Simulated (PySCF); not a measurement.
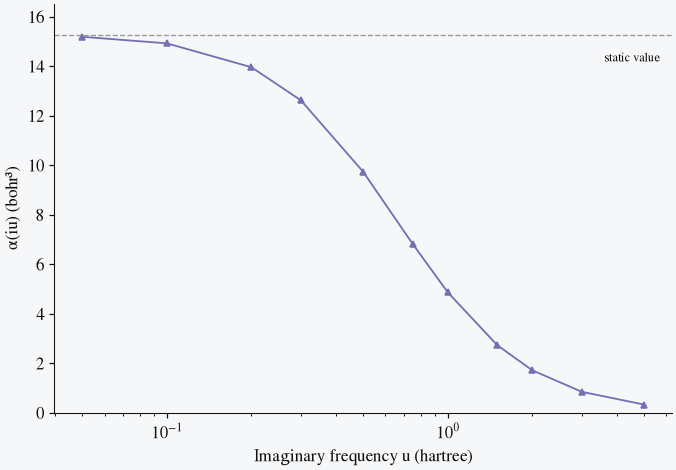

Dipole polarisability at imaginary frequency of Rn²⁺ ([Xe] 4f¹⁴ 5d¹⁰ 6s² 6p⁴). Coupled response at the CAM-B3LYP level; PySCF, aug-cc-pVDZ-PP with a 60-electron core potential, unrestricted single determinants, no spin-orbit coupling.

**What follows from the curve?**

The static dipole polarisability is 15.3 bohr³; α(iu) falls to half of it near u = 0.67 hartree. The Casimir–Polder integral gives C₆ = 118 hartree bohr⁶ for two such species.

Note: close to jj coupling, the high-spin determinant is a model state.
